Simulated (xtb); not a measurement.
**Geometry relaxation of C5H9AgO2 (part 1 of 3)**

System: C5H9AgO2 (Ag(CO)(OtBu)), SMILES CC(C)(C)[O][Ag]<-[C-]#[O+].
Method: GFN2-xTB (xtb 6.7.1).

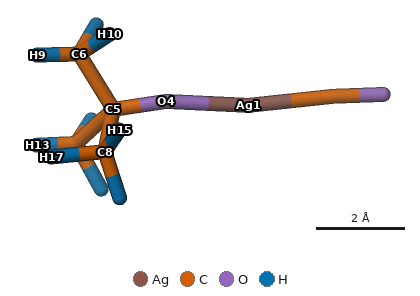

**Figure 1.** The structure as given in the input (stick view, seen at a tilt; atoms are numbered from 1 in the order of the input). Sticks mark near contacts. Bond lengths as drawn: Ag–C 1.96 Å, Ag–O 1.92 Å, C–C 1.51 to 1.64 Å, C–H 0.92 to 1.26 Å and C–O 1.16 to 1.22 Å.

### Input (input.xyz)
```
17

Ag     1.285960     0.849340     2.187650
C      2.141260     1.440580     3.854040
O      2.727190     1.804480     4.792870
O      0.181100     0.278120     0.726460
C     -0.288110    -0.041800    -0.357760
C     -1.789380     0.099840    -0.430590
C      0.252140     0.573820    -1.753990
C      0.047980    -1.634270    -0.526850
H     -2.329850    -0.318990    -1.176240
H     -2.071500    -0.450000     0.620610
H     -1.877280     1.294240    -0.114550
H      0.242300     1.691850    -1.517610
H     -0.212030     0.252630    -2.480610
H      1.439770     0.393990    -1.736640
H     -0.438520    -2.190430     0.223780
H      1.135730    -1.830940    -0.723230
H     -0.528690    -2.098390    -1.547830
```

### File detailed.inp
```
$chrg 0
$spin 0
$end
```

Hardware: 1 thread of Intel Xeon @ 2.70GHz, 189 GiB of memory available, shared host.

Launch command:
```bash
xtb input.xyz -I detailed.inp --opt crude > run.log 2> xtb.err
```

### Output
```
* xtb version 6.7.1
   ID    Z sym.   atoms
    1   47 Ag     1
    2    6 C      2, 5-8
    3    8 O      3, 4
    4    1 H      9-17

           -------------------------------------------------
          |                Calculation Setup                |
           -------------------------------------------------

          program call               : xtb input.xyz -I detailed.inp --opt crude
          coordinate file            : input.xyz
          omp threads                :                     1

           -------------------------------------------------
          |                 G F N 2 - x T B                 |
           -------------------------------------------------

      * Hamiltonian:
        H0-scaling (s, p, d)           1.850000    2.230000    2.230000
        zeta-weighting                 0.500000
      * Dispersion:
        s8                             2.700000
        a1                             0.520000
        a2                             5.000000
        s9                             5.000000
      * Repulsion:
        kExp                           1.500000    1.000000
        rExp                           1.000000
      * Coulomb:
        alpha                          2.000000
        third order                    shell-resolved
        anisotropic                    true
        a3                             3.000000
        a5                             4.000000
        cn-shift                       1.200000
        cn-exp                         4.000000
        max-rad                        5.000000

          ...................................................
          :                      SETUP                      :
          :.................................................:
          :  # basis functions                  47          :
          :  # atomic orbitals                  46          :
          :  # shells                           26          :
          :  # electrons                        52          :
          :  max. iterations                   250          :
          :  Hamiltonian                  GFN2-xTB          :
          :  restarted?                      false          :
          :  GBSA solvation                  false          :
          :  PC potential                    false          :
          :  electronic temp.          300.0000000     K    :
          :  accuracy                    1.0000000          :
          :  -> integral cutoff          0.2500000E+02      :
          :  -> integral neglect         0.1000000E-07      :
          :  -> SCF convergence          0.1000000E-05 Eh   :
          :  -> wf. convergence          0.1000000E-03 e    :
          :  Broyden damping             0.4000000          :
          :  net charge                          0          :
          :  unpaired electrons                  0          :
          ...................................................

 iter      E             dE          RMSdq      gap      omega  full diag
   1    -27.2728461 -0.272728E+02  0.727E+00    4.37       0.0  T
   2    -27.4146090 -0.141763E+00  0.267E+00    1.02       1.0  T
   3    -27.3883625  0.262466E-01  0.274E+00    2.41       1.0  T
   4    -27.3497542  0.386083E-01  0.171E+00    0.74       1.0  T
   5    -27.4272241 -0.774699E-01  0.111E+00    1.99       1.0  T
   6    -27.4466316 -0.194075E-01  0.312E-01    1.38       1.0  T
   7    -27.4482528 -0.162119E-02  0.123E-01    1.21       1.0  T
   8    -27.4480020  0.250797E-03  0.115E-01    1.18       1.0  T
   9    -27.4481730 -0.171016E-03  0.643E-02    1.19       1.0  T
  10    -27.4482492 -0.761817E-04  0.363E-02    1.21       1.0  T
  11    -27.4482796 -0.304163E-04  0.141E-02    1.22       1.7  T
  12    -27.4482846 -0.498714E-05  0.304E-03    1.23       8.0  T
  13    -27.4482844  0.224459E-06  0.341E-03    1.23       7.1  T
  14    -27.4482846 -0.218240E-06  0.103E-03    1.23      23.5  T
  15    -27.4482846 -0.213372E-07  0.483E-04    1.23      50.2  T
  16    -27.4482846 -0.410527E-09  0.398E-04    1.23      61.0  T

   *** convergence criteria satisfied after 16 iterations ***

         #    Occupation            Energy/Eh            Energy/eV
      -------------------------------------------------------------
         1        2.0000           -0.8006945             -21.7880
       ...           ...                  ...                  ...
        20        2.0000           -0.4195741             -11.4172
        21        2.0000           -0.4191318             -11.4052
        22        2.0000           -0.4185611             -11.3896
        23        2.0000           -0.4179496             -11.3730
        24        2.0000           -0.4039090             -10.9909
        25        2.0000           -0.3732972             -10.1579
        26        2.0000           -0.3648884              -9.9291 (HOMO)
        27                         -0.3197872              -8.7019 (LUMO)
        28                         -0.3183857              -8.6637
        29                         -0.1195137              -3.2521
        30                         -0.1149694              -3.1285
        31                         -0.0749601              -2.0398
       ...                                ...                  ...
        46                          0.6933360              18.8666
      -------------------------------------------------------------
                  HL-Gap            0.0451011 Eh            1.2273 eV
             Fermi-level           -0.3424352 Eh           -9.3181 eV

 SCC (total)                   0 d,  0 h,  0 min,  0.028 sec
 SCC setup                      ...        0 min,  0.000 sec (  0.713%)
 Dispersion                     ...        0 min,  0.000 sec (  0.484%)
 classical contributions        ...        0 min,  0.000 sec (  0.136%)
 integral evaluation            ...        0 min,  0.003 sec ( 11.141%)
 iterations                     ...        0 min,  0.014 sec ( 51.420%)
 molecular gradient             ...        0 min,  0.010 sec ( 35.088%)
 printout                       ...        0 min,  0.000 sec (  0.965%)

         :::::::::::::::::::::::::::::::::::::::::::::::::::::
         ::                     SUMMARY                     ::
         :::::::::::::::::::::::::::::::::::::::::::::::::::::
         :: total energy             -27.161784653375 Eh    ::
         :: gradient norm              0.431146802771 Eh/a0 ::
         :: HOMO-LUMO gap              1.227264539687 eV    ::
         ::.................................................::
         :: SCC energy               -27.448275020838 Eh    ::
         :: -> isotropic ES            0.044208104716 Eh    ::
         :: -> anisotropic ES          0.006851132104 Eh    ::
         :: -> anisotropic XC          0.007768474484 Eh    ::
         :: -> dispersion             -0.011944282344 Eh    ::
         :: repulsion energy           0.286490367463 Eh    ::
         :: add. restraining           0.000000000000 Eh    ::
         :: total charge              -0.000000000023 e     ::
         :::::::::::::::::::::::::::::::::::::::::::::::::::::

      -----------------------------------------------------------
     |                   =====================                   |
     |                        A N C O P T                        |
     |                   =====================                   |
     |               Approximate Normal Coordinate               |
     |                Rational Function Optimizer                |
      -----------------------------------------------------------
      -----------------------------------------------------------
     |                   =====================                   |
     |                        A N C O P T                        |
     |                   =====================                   |
     |               Approximate Normal Coordinate               |
     |                Rational Function Optimizer                |
      -----------------------------------------------------------

          ...................................................
          :                      SETUP                      :
          :.................................................:
          :   optimization level             crude          :
          :   max. optcycles                   200          :
          :   ANC micro-cycles                  20          :
          :   degrees of freedom                45          :
          :.................................................:
          :   RF solver                   davidson          :
          :   write xtbopt.log                true          :
          :   linear?                        false          :
          :   energy convergence         0.5000000E-03 Eh   :
          :   grad. convergence          0.1000000E-01 Eh/α :
          :   maxmium RF displ.          1.0000000          :
          :   Hlow (freq-cutoff)         0.1000000E-01      :
          :   Hmax (freq-cutoff)         5.0000000          :
          :   S6 in model hess.         20.0000000          :
          ...................................................

generating ANC from exact Hessian ...
Using Lindh-Hessian (1995)
 Shifting diagonal of input Hessian by    1.0546842152916321E-002
 Lowest  eigenvalues of input Hessian
    0.010000    0.010420    0.000000    0.000000    0.000000    0.000000
    0.000000    0.000000    0.011232    0.012329    0.016630    0.017624
    0.017951    0.019180    0.020185    0.023604    0.027355    0.035651
 Highest eigenvalues
    1.104817    1.172951    1.377682    1.623181    2.155126    2.210740

........................................................................
.............................. CYCLE    1 ..............................
........................................................................

 iter      E             dE          RMSdq      gap      omega  full diag
   1    -27.4482846 -0.274483E+02  0.112E-04    1.23       0.0  T
   2    -27.4482846  0.896264E-09  0.219E-04    1.23     110.8  T
   3    -27.4482846 -0.116609E-08  0.397E-05    1.23     610.4  T
     SCC iter.                  ...        0 min,  0.004 sec
     gradient                   ...        0 min,  0.007 sec
 * total energy  :   -27.1617847 Eh     change       -0.4349467E-08 Eh
   gradient norm :     0.4311378 Eh/α   predicted     0.0000000E+00 (-100.00%)
   displ. norm   :     0.3723494 α      lambda       -0.1289564E+00
   maximum displ.:     0.1611962 α      in ANC's #43, #33, #28, ...

........................................................................
.............................. CYCLE    2 ..............................
........................................................................

 iter      E             dE          RMSdq      gap      omega  full diag
   1    -27.5090200 -0.275090E+02  0.681E-01    1.83       0.0  T
   2    -27.5007315  0.828849E-02  0.824E-01    1.27       1.0  T
   3    -27.5124738 -0.117424E-01  0.342E-01    1.68       1.0  T
   4    -27.5130632 -0.589395E-03  0.196E-01    1.55       1.0  T
   5    -27.5133191 -0.255820E-03  0.755E-02    1.56       1.0  T
   6    -27.5133990 -0.799044E-04  0.387E-02    1.59       1.0  T
   7    -27.5133896  0.936436E-05  0.325E-02    1.60       1.0  T
   8    -27.5134015 -0.118552E-04  0.804E-03    1.60       3.0  T
   9    -27.5134018 -0.376894E-06  0.300E-03    1.59       8.1  T
  10    -27.5134019 -0.231001E-07  0.122E-03    1.59      19.9  T
  11    -27.5134019  0.770928E-09  0.650E-04    1.59      37.3  T
  12    -27.5134019 -0.403863E-08  0.190E-04    1.59     127.4  T
     SCC iter.                  ...        0 min,  0.011 sec
     gradient                   ...        0 min,  0.006 sec
 * total energy  :   -27.2494543 Eh     change       -0.8766968E-01 Eh
   gradient norm :     0.1606290 Eh/α   predicted    -0.7341775E-01 ( -16.26%)
   displ. norm   :     0.3388923 α      lambda       -0.4055933E-01
   maximum displ.:     0.1550574 α      in ANC's #31, #28, #25, ...

........................................................................
.............................. CYCLE    3 ..............................
........................................................................
```

The xtb run behind this (17 atoms in its input) took 0.22 s (wall time) on one thread of Intel Xeon at 2.7 GHz. The machine was shared, so the time is rough.
